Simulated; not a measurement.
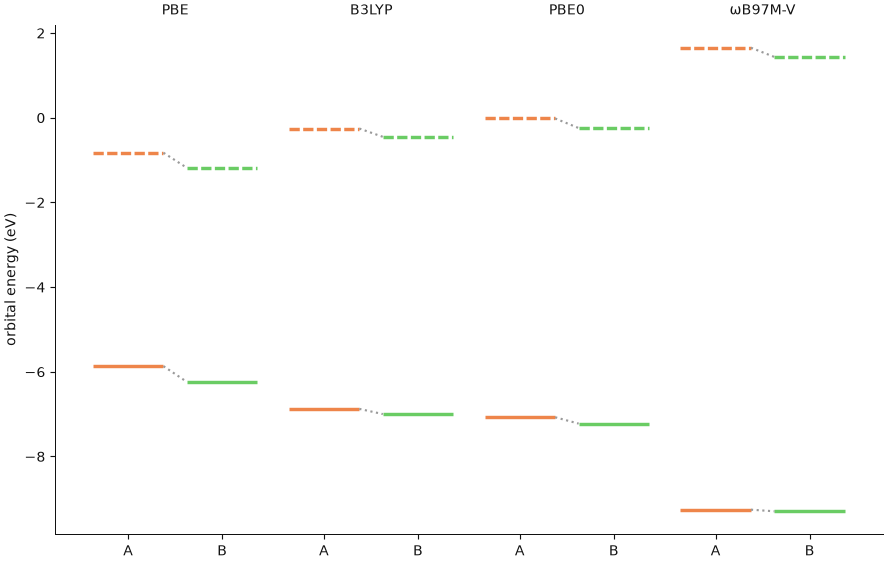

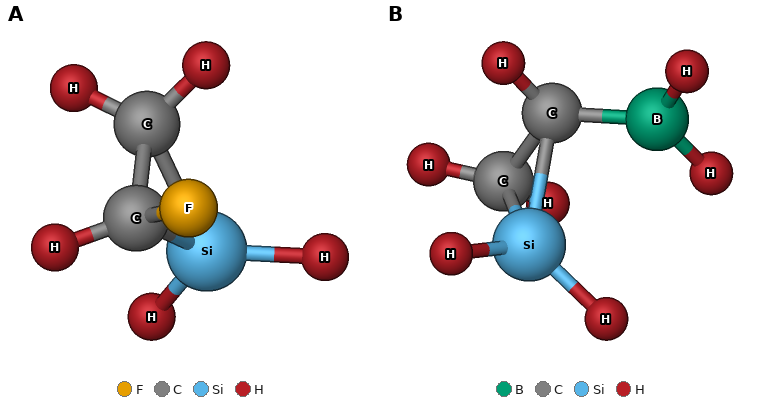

One change: A, C₂H₅FSi (SMILES F[C@H]1C[SiH2]1), becomes B, C₂H₇BSi (SMILES B[C@H]1C[SiH2]1). F on C is replaced by BH₂. HOMO (solid) and LUMO (dashed) computed in def2-TZVPP at PBE0-D4/def2-TZVP geometries, both minima by their frequencies, gas phase. Empty levels above zero depend strongly on the basis.

What does the change do to HOMO and LUMO?

Answer. PBE: the HOMO falls by 0.37 eV, the LUMO falls by 0.36 eV, and the separation goes from 5.04 to 5.06 eV. B3LYP: the HOMO falls by 0.12 eV, the LUMO falls by 0.20 eV, and the separation goes from 6.62 to 6.55 eV. PBE0: the HOMO falls by 0.15 eV, the LUMO falls by 0.23 eV, and the separation goes from 7.06 to 6.98 eV. ωB97M-V: the HOMO falls by 0.04 eV, the LUMO falls by 0.22 eV, and the separation goes from 10.91 to 10.73 eV.

Do the functionals agree on the effect?

Answer. They agree on the direction for both levels; the HOMO shift lies between −0.37 and −0.04 eV and the LUMO shift between −0.36 and −0.20 eV, while the separations themselves differ by up to 5.9 eV between functionals.
